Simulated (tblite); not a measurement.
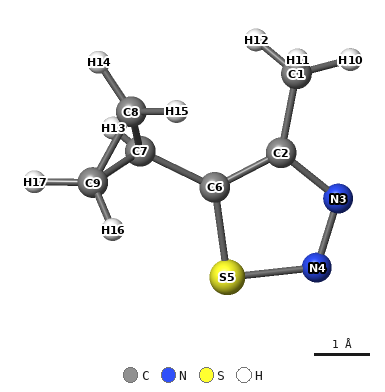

Starting structure of C$_{6}$H$_{8}$N$_{2}$S. The picture is a ball-and-stick view, seen at a tilt.

These are results of tblite, GFN2-xTB geometry optimisation, gas phase, not measurements.

```xyz
17

C    -1.9006   -0.8773    0.6375
C    -1.5064    0.3963   -0.0257
N    -2.4206    1.4240   -0.0810
N    -1.9440    2.4980   -0.7132
S    -0.3677    2.2727   -1.2151
C    -0.2839    0.6946   -0.5888
C     0.9490   -0.2454   -0.6925
C     1.5870   -0.7722    0.5776
C     2.3105    0.2389   -0.2532
H    -3.0015   -0.9273    0.7497
H    -1.4686   -0.9489    1.6344
H    -1.5931   -1.7430    0.0514
H     0.9158   -0.9158   -1.5343
H     1.9569   -1.7960    0.5626
H     1.1907   -0.4475    1.5360
H     2.4009    1.2429    0.1662
H     3.1687   -0.0819   -0.8214
```

**Where does the relaxation end?**

H15 moves most after the best rigid fit: 1.72 Å. By element the largest moves are H 1.72 Å, S 1.22 Å, C 0.93 Å, N 0.71 Å. Some distances before and after: C6–C7 1.554 → 1.458 Å, N3–N4 1.334 → 1.255 Å, C2–N3 1.377 → 1.342 Å, C1–H10 1.108 → 1.086 Å. Bond angles that change, for instance: C2–N3–N4 112.5° → 115.7°, N4–S5–C6 93.5° → 91.4°. Among other motions, torsion angles change about C6–C7 by about 85°. Over 155 geometry steps the energy falls by 9.80 kcal/mol.

The structure at the end:

```xyz
17

C    -2.2494   -1.0427    0.0153
C    -1.5960    0.2951   -0.0068
N    -2.3342    1.4161   -0.0272
N    -1.6901    2.4926   -0.0453
S    -0.0441    2.2681   -0.0401
C    -0.2349    0.5580   -0.0098
C     0.8753   -0.3869    0.0079
C     2.1449   -0.0423    0.7472
C     2.1451   -0.0693   -0.7429
H    -3.3268   -0.9069   -0.0017
H    -1.9729   -1.5902    0.9156
H    -1.9502   -1.6307   -0.8515
H     0.5566   -1.4220    0.0265
H     2.6466   -0.8350    1.2806
H     2.1880    0.9169    1.2409
H     2.1885    0.8715   -1.2709
H     2.6467   -0.8803   -1.2476
```

After the run, drawn alike:

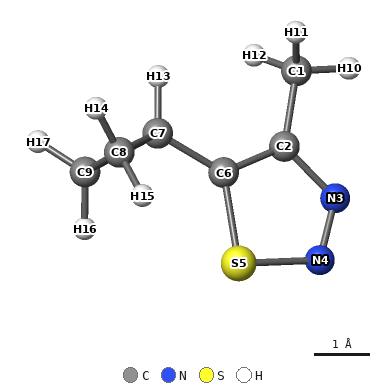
